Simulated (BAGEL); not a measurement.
# B2H4F2 (SMILES [BH2-]1[F+][BH2-][F+]1): a chain of runs

Wanted: a single-point energy (HF/6-31G*), then a single-point energy (NEVPT2(2,2)/6-31G*), then the energy (CASPT2(2,2)/6-31G*) of B2H4F2. 

The calculation is run with BAGEL 1.2.2.

1 further run of the same task is left out (set aside as unsound or not needed).

### Step 1. The structure to begin with

B2H4F2 has 8 atoms, charge 0, and is taken as a singlet. SMILES: `[BH2-]1[F+][BH2-][F+]1`. The B1–H6 distance was set to 2.261 Å, away from the relaxed value. At this shape a bond of the SMILES string is far longer than usual.

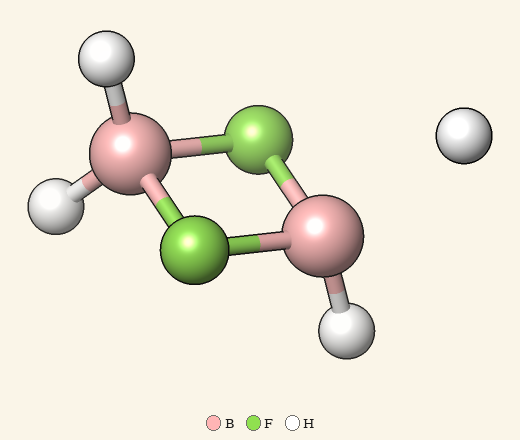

Viewed from a chosen angle; boron pink, fluorine green, hydrogen white.

### Step 2. A single-point energy at HF/6-31G(d) (density fitting with svp-jkfit, spherical functions) (run 1)

hf.json reads:

```json
{ "bagel" : [

{
  "title" : "molecule",
  "basis" : "6-31gs.json",
  "df_basis" : "svp-jkfit",
  "angstrom" : false,
  "geometry" : [
    { "atom" : "B", "xyz" : [  0.69719556,  1.17602381, -1.60247642 ] },
    { "atom" : "F", "xyz" : [  2.82370436,  0.39877946,  0.21997546 ] },
    { "atom" : "B", "xyz" : [  2.54156825, -2.40406233, -0.49188437 ] },
    { "atom" : "F", "xyz" : [  0.41600431, -1.62681798, -2.31547008 ] },
    { "atom" : "H", "xyz" : [  1.55135176,  2.32875675, -3.33441041 ] },
    { "atom" : "H", "xyz" : [ -2.72158356,  2.47251766,  0.60849181 ] },
    { "atom" : "H", "xyz" : [  4.34096547, -3.08795422, -1.65501080 ] },
    { "atom" : "H", "xyz" : [  1.68627821, -3.55603938,  1.23986065 ] }
  ]
},
{ "title" : "hf" },
{ "title" : "print", "file" : "orbitals.molden", "orbitals" : true }

]}
```

The basis set 6-31G* is read from a file made from the Basis Set Exchange's data (not shown).

On the command line:

```bash
$ BAGEL_NUM_THREADS=1 BAGEL hf.json > hf.out
```

What it wrote:

```text
* using 1 threads per process

  ===============================================================
  ===============================================================

  *** Geometry ***

  { "atom" : "B", "xyz" : [      0.697196,      1.176024,     -1.602476 ] },
  { "atom" : "F", "xyz" : [      2.823704,      0.398779,      0.219975 ] },
  { "atom" : "B", "xyz" : [      2.541568,     -2.404062,     -0.491884 ] },
  { "atom" : "F", "xyz" : [      0.416004,     -1.626818,     -2.315470 ] },
  { "atom" : "H", "xyz" : [      1.551352,      2.328757,     -3.334410 ] },
  { "atom" : "H", "xyz" : [     -2.721584,      2.472518,      0.608492 ] },
  { "atom" : "H", "xyz" : [      4.340965,     -3.087954,     -1.655011 ] },
  { "atom" : "H", "xyz" : [      1.686278,     -3.556039,      1.239861 ] },

  Number of auxiliary basis functions:      376

  Since a DF basis is specified, we compute 2- and 3-index integrals:
    o Being stored without compression. Storage requirement is 0.012 GB

  Number of basis functions:       64
  Number of electrons      :       32

    * METHOD: MOLECULE                             0.13

  *** RHF ***

  === Nuclear Repulsion ===
   115.9011406485

      * DIIS with orbital gradients will be used.

  === RHF iteration (6-31gs.json) ===
      0       -250.32469609          0.02169456           0.03
      1       -250.43301179          0.01293129           0.03
      2       -250.47199810          0.00194097           0.03
      3       -250.47391531          0.00027159           0.03
      4       -250.47396266          0.00008475           0.03
      5       -250.47396701          0.00001796           0.03
      6       -250.47396723          0.00000437           0.03
      7       -250.47396724          0.00000078           0.03
      8       -250.47396724          0.00000018           0.03
      9       -250.47396724          0.00000006           0.03
     10       -250.47396724          0.00000003           0.03
     11       -250.47396724          0.00000001           0.03
    * SCF iteration converged.

    * Permanent dipole moment:
           (   -0.702330,     0.344826,     0.391045) a.u.

    * METHOD: HF                                   0.42

    * METHOD: PRINT                                0.01

  ===============================================================
```

It took 0.69 s on 1 thread of Arm Neoverse V1, shared host; peak memory 0.14 GiB.

### Step 3. A single-point energy at NEVPT2(2,2)/6-31G(d) (density fitting with svp-jkfit, spherical functions) (run 2)

job.json reads:

```json
{ "bagel" : [

{
  "title" : "molecule",
  "basis" : "6-31gs.json",
  "df_basis" : "svp-jkfit",
  "angstrom" : false,
  "geometry" : [
    { "atom" : "B", "xyz" : [  0.69719556,  1.17602381, -1.60247642 ] },
    { "atom" : "F", "xyz" : [  2.82370436,  0.39877946,  0.21997546 ] },
    { "atom" : "B", "xyz" : [  2.54156825, -2.40406233, -0.49188437 ] },
    { "atom" : "F", "xyz" : [  0.41600431, -1.62681798, -2.31547008 ] },
    { "atom" : "H", "xyz" : [  1.55135176,  2.32875675, -3.33441041 ] },
    { "atom" : "H", "xyz" : [ -2.72158356,  2.47251766,  0.60849181 ] },
    { "atom" : "H", "xyz" : [  4.34096547, -3.08795422, -1.65501080 ] },
    { "atom" : "H", "xyz" : [  1.68627821, -3.55603938,  1.23986065 ] }
  ]
},
{ "title" : "hf" },
{
  "title" : "nevpt2",
  "nstate" : 1,
  "nact" : 2,
  "nclosed" : 15,
  "nspin" : 0,
  "active" : [16, 17],
  "maxiter" : 200,
  "natocc" : true,
  "ncore" : 4
},
{ "title" : "print", "file" : "orbitals.molden", "orbitals" : true }

]}
```

The basis set 6-31G* is read from a file made from the Basis Set Exchange's data (not shown).

On the command line:

```bash
$ BAGEL_NUM_THREADS=1 BAGEL job.json > job.out
```

What it wrote:

```text
* using 1 threads per process

  ===============================================================
  ===============================================================

  *** Geometry ***

  { "atom" : "B", "xyz" : [      0.697196,      1.176024,     -1.602476 ] },
  { "atom" : "F", "xyz" : [      2.823704,      0.398779,      0.219975 ] },
  { "atom" : "B", "xyz" : [      2.541568,     -2.404062,     -0.491884 ] },
  { "atom" : "F", "xyz" : [      0.416004,     -1.626818,     -2.315470 ] },
  { "atom" : "H", "xyz" : [      1.551352,      2.328757,     -3.334410 ] },
  { "atom" : "H", "xyz" : [     -2.721584,      2.472518,      0.608492 ] },
  { "atom" : "H", "xyz" : [      4.340965,     -3.087954,     -1.655011 ] },
  { "atom" : "H", "xyz" : [      1.686278,     -3.556039,      1.239861 ] },

  Number of auxiliary basis functions:      376

  Since a DF basis is specified, we compute 2- and 3-index integrals:
    o Being stored without compression. Storage requirement is 0.012 GB

  Number of basis functions:       64
  Number of electrons      :       32

    * METHOD: MOLECULE                             0.13

  *** RHF ***

  === Nuclear Repulsion ===
   115.9011406485

      * DIIS with orbital gradients will be used.

  === RHF iteration (6-31gs.json) ===
      0       -250.32469609          0.02169456           0.03
      1       -250.43301179          0.01293129           0.03
      2       -250.47199810          0.00194097           0.03
      3       -250.47391531          0.00027159           0.03
      4       -250.47396266          0.00008475           0.03
      5       -250.47396701          0.00001796           0.03
      6       -250.47396723          0.00000437           0.03
      7       -250.47396724          0.00000078           0.03
      8       -250.47396724          0.00000018           0.03
      9       -250.47396724          0.00000006           0.03
     10       -250.47396724          0.00000003           0.03
     11       -250.47396724          0.00000001           0.03
    * SCF iteration converged.

    * Permanent dipole moment:
           (   -0.702330,     0.344826,     0.391045) a.u.

    * METHOD: HF                                   0.42

    * freezing 4 orbitals
  ---------------------------
      CASSCF calculation
  ---------------------------

    ==== Active orbitals : =====
         Orbital 16
         Orbital 17
    ============================

    * nstate   :      1
    * nclosed  :     15
    * nact     :      2
    * nvirt    :     47
  === CASSCF iteration (6-31gs.json) ===

    * Using the second-order algorithm

      0  0      -250.51066090     4.71e-03      0.01

      1  0      -250.52542832     8.70e-04      0.14

      2  0      -250.52582983     2.69e-04      0.15

      3  0      -250.52584430     6.49e-05      0.14

      4  0      -250.52584503     1.50e-05      0.15

      5  0      -250.52584507     3.46e-06      0.15

      6  0      -250.52584507     7.93e-07      0.15

      7  0      -250.52584507     1.82e-07      0.14

      8  0      -250.52584507     4.16e-08      0.13

      9  0      -250.52584507     9.53e-09      0.12

    * Second-order optimization converged. *

     guess   0:   closed 1.                   open ..

  === FCI iteration ===

      0  0      -250.46917860     8.20e-02      0.00
      1  0      -250.52381736     1.41e-02      0.00
      2  0 *    -250.52584507     5.90e-16      0.00

     * ci vector, state   0, <S^2> = 0.0000
       2.     0.9446389326
       .2    -0.3281116990

  === DF-NEVPT2 calculation ===

    * 3-index integral transformation done
    * assembly done

      NEVPT2 correlation energy:   -0.4898334273      0.10

          (+0)     -0.4622687032
          (+0)'    -0.0044105025
          (+1)     -0.0093029174
          (+1)'    -0.0000000000
          (+2)     -0.0001461564
          (-1)     -0.0126393023
          (-1)'     0.0000000000
          (-2)     -0.0010658454

      NEVPT2 total energy:       -251.0156784970

    * METHOD: NEVPT2                               1.53

    * METHOD: PRINT                                0.01

  ===============================================================
```

It took 2.2 s on 1 thread of Arm Neoverse V1, shared host; peak memory 0.14 GiB.

### Step 4. A single-point energy at CASPT2(2,2)/6-31G(d) (density fitting with svp-jkfit, spherical functions) (run 3)

input.json reads:

```json
{ "bagel": [

{
  "title": "molecule",
  "basis": "6-31gs.json",
  "df_basis": "svp-jkfit",
  "geometry": [
    { "atom": "B", "xyz": [     0.69719556,     1.17602381,    -1.60247642 ] },
    { "atom": "F", "xyz": [     2.82370436,     0.39877946,     0.21997546 ] },
    { "atom": "B", "xyz": [     2.54156825,    -2.40406233,    -0.49188437 ] },
    { "atom": "F", "xyz": [     0.41600431,    -1.62681798,    -2.31547008 ] },
    { "atom": "H", "xyz": [     1.55135176,     2.32875675,    -3.33441041 ] },
    { "atom": "H", "xyz": [    -2.72158356,     2.47251766,     0.60849181 ] },
    { "atom": "H", "xyz": [     4.34096547,    -3.08795422,    -1.65501080 ] },
    { "atom": "H", "xyz": [     1.68627821,    -3.55603938,     1.23986065 ] }
  ]
},

{ "title": "hf" },

{ "title": "casscf", "nstate": 1, "nact": 2, "nclosed": 15, "active": [16, 17], "maxiter": 200, "natocc": true },

{ "title": "print", "file": "orbitals.molden", "orbitals": true },

{ "title": "smith", "method": "caspt2", "ms": true, "xms": true, "sssr": true, "shift": 0.2, "shift_imag": true, "ncore": 4 }

]}
```

The basis set 6-31G* is read from a file made from the Basis Set Exchange's data (not shown).

On the command line:

```bash
$ BAGEL_NUM_THREADS=1 BAGEL input.json > input.out
```

What it wrote:

```text
* using 1 threads per process

  ===============================================================
  ===============================================================

  *** Geometry ***

  { "atom" : "B", "xyz" : [      0.697196,      1.176024,     -1.602476 ] },
  { "atom" : "F", "xyz" : [      2.823704,      0.398779,      0.219975 ] },
  { "atom" : "B", "xyz" : [      2.541568,     -2.404062,     -0.491884 ] },
[... 4 lines of this table left out ...]
  { "atom" : "H", "xyz" : [      1.686278,     -3.556039,      1.239861 ] },

  Number of auxiliary basis functions:      376

  Since a DF basis is specified, we compute 2- and 3-index integrals:
    o Being stored without compression. Storage requirement is 0.012 GB

  Number of basis functions:       64
  Number of electrons      :       32

    * METHOD: MOLECULE                             0.13

  *** RHF ***

  === Nuclear Repulsion ===
   115.9011406485

      * DIIS with orbital gradients will be used.

[... 6 lines left out ...]
    * SCF iteration converged.
[... 1 line left out ...]
    * Permanent dipole moment:
[... 27 lines left out ...]
    * Second-order optimization converged. *
[... 9 lines left out ...]
     * ci vector, state   0, <S^2> = 0.0000
[... 16 lines left out ...]
    * Zeroth order energy : state  0       -0.5615649732

    * CASPT2 iteration is performed using orthogonal basis

      -------------------------------------------  CASPT2 iteration  ---------------------------------------------------
       #      aibj      arbs      arbi      airj      risj      airs      arst      rist         Etot      error   time
      ------------------------------------------------------------------------------------------------------------------

       0  -0.46130  -0.00139  -0.01324  -0.01010  -0.00023  -0.00433  -0.00000  -0.00000   -0.4905932  0.0005427   0.06
       1  -0.46132  -0.00140  -0.01325  -0.01014  -0.00023  -0.00437   0.00000  -0.00000   -0.4907147  0.0000574   0.05
       2  -0.46132  -0.00140  -0.01325  -0.01014  -0.00023  -0.00437  -0.00000  -0.00000   -0.4907160  0.0000073   0.05
       3  -0.46132  -0.00140  -0.01325  -0.01014  -0.00023  -0.00437   0.00000   0.00000   -0.4907160  0.0000011   0.05
       4  -0.46132  -0.00140  -0.01325  -0.01014  -0.00023  -0.00437   0.00000  -0.00000   -0.4907160  0.0000001   0.05

      ------------------------------------------------------------------------------------------------------------------

    * CASPT2 energy : state  0     -251.0181799009
        w/o shift correction       -251.0165610502
        reference weight              0.8851093576

    * METHOD: SMITH                                0.39

  ===============================================================
```

Run time: 2.4 s. Hardware: 1 thread of Arm Neoverse V1, shared host; peak memory 0.14 GiB.

### Step 5. Outcome

| quantity | value |
| --- | --- |
| run 1, HF/6-31G*: total energy | -250.47397 Eh |
| run 1, HF/6-31G*: dipole moment | 2.22 D |
| run 1, HF/6-31G*: HOMO energy | -9.47 eV |
| run 1, HF/6-31G*: LUMO energy | 2.41 eV |
| run 1, HF/6-31G*: HOMO–LUMO gap | 11.87 eV |
| run 2, NEVPT2(2,2)/6-31G*: total energy | -251.01568 Eh |
| run 3, CASPT2(2,2)/6-31G*: total energy | -251.01818 Eh |
